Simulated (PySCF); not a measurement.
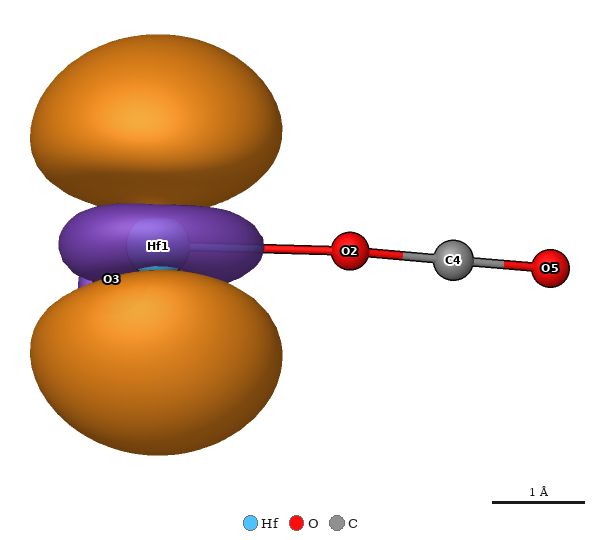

Figure 1: CHfO$_{3}$ (charge +2). One frontier orbital at ±0.1 Å⁻³ᐟ² (orange and purple are the two phases), seen from one side.

Core potentials replace the inner electrons of Hf.

All numbers below come from RKS PBE0, Hf def2-SVP with ECP60, O def2-SVP, C def2-SVP; non-relativistic Hamiltonian with scalar-relativistic core potentials where named; density fitting in PySCF 2.14.0.

The calculation's input:

```
mol = gto.M(atom='''
Hf    -0.02803     0.00000    -0.70906
O      0.58716    -0.00000     1.30459
O     -1.69988     0.00000    -0.50851
C      0.64625    -0.00000     2.50912
O      0.72028    -0.00000     3.63190''',
    basis={'Hf': 'def2-SVP', 'O': 'def2-SVP', 'C': 'def2-SVP'},
    ecp={'Hf': 'def2-SVP'},
    charge=2, spin=0)
mf = dft.RKS(mol, xc='PBE0')
mf.grids.atom_grid = (75, 302)  # f atoms: at least (60, 302), unpruned
mf = mf.density_fit()  # Hf def2-universal-JKFIT, O def2-universal-JKFIT, C def2-universal-JKFIT
mf.conv_tol = 1e-09; mf.max_cycle = 55
mf.kernel(dm0)
```

Launched as:

```sh
OMP_NUM_THREADS=2 python run.py
```

Which orbital is it: HOMO or LUMO?

Answer. The LUMO, at −14.69 eV. By Hirshfeld shares it lies mainly on Hf1 (about 95 %).

Timing: the PySCF run behind this (5 atoms in its input) took 5.5 s of wall time on 2 threads of Intel Xeon 6975P-C (Granite Rapids). The host was shared, so the time is rough.
